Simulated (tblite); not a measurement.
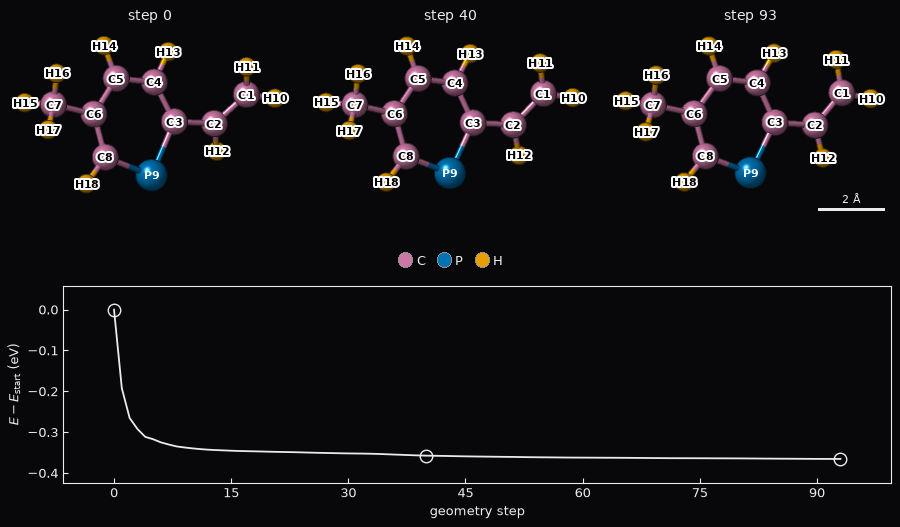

Frames of a relaxation of C8H9P, marked on the history of the run. Style: ball-and-stick. Shown from a free direction.

Computed with GFN2-xTB geometry optimisation, gas phase in tblite. 

> What happens along the run?

Over 93 geometry steps the energy falls by 0.365 eV. The atom that moves furthest after the best rigid fit is H11 (0.70 Å). Largest moves by element: H 0.70 Å, C 0.26 Å, P 0.08 Å. Some distances before and after: C8–P9 1.839 → 1.730 Å, C3–P9 1.845 → 1.753 Å, C4–C5 1.408 → 1.380 Å, C2–C3 1.481 → 1.457 Å. Among the angles between lasting bonds that change: C6–C8–H18 121.2° → 118.0°, C1–C2–C3 124.7° → 127.3°, C5–C6–C8 123.9° → 121.3°. Groups turn about C2–C3 by about 30°. The run took 1 s on 1 thread of Arm Neoverse N1, with other jobs on the host. From step 0 to 40: H11 moves most (0.30 Å), energy −0.357 eV. From step 40 to 93: H11 moves most (0.42 Å), energy −0.008 eV.
